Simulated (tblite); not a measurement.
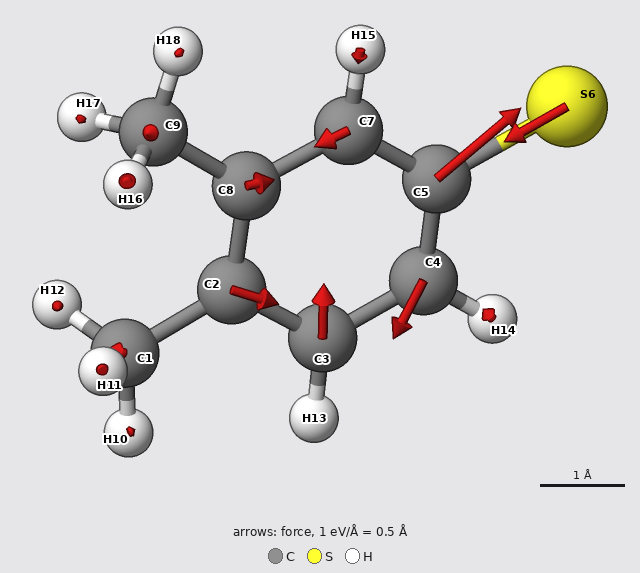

Starting geometry of C8H9S (charge −1) with the computed forces as red arrows. Style: ball-and-stick. Shown at a tilt.

These are results of tblite, GFN2-xTB geometry optimisation, gas phase, not measurements. 

> Is this structure relaxed? If not, where do the atoms go?

It isn't relaxed: the largest force vector, on C5, is 2.67 eV/Å. The final displacements follow the starting forces only in part (cosine between the two patterns 0.60). The largest move after the best rigid fit is that of S6, 0.054 Å. By element the largest moves are S 0.054 Å, H 0.043 Å, C 0.042 Å. Some distances before and after: C5–S6 1.799 → 1.705 Å, C2–C3 1.422 → 1.392 Å, C4–C5 1.378 → 1.406 Å, C7–C8 1.401 → 1.379 Å. Bond angles that change, for instance: C4–C5–C7 120.4° → 116.7°, C2–C1–H10 112.7° → 110.4°. The energy falls by 17.9 kJ/mol in 24 geometry steps. The run took 0.28 s on 1 thread of Arm Neoverse N1 (shared host).
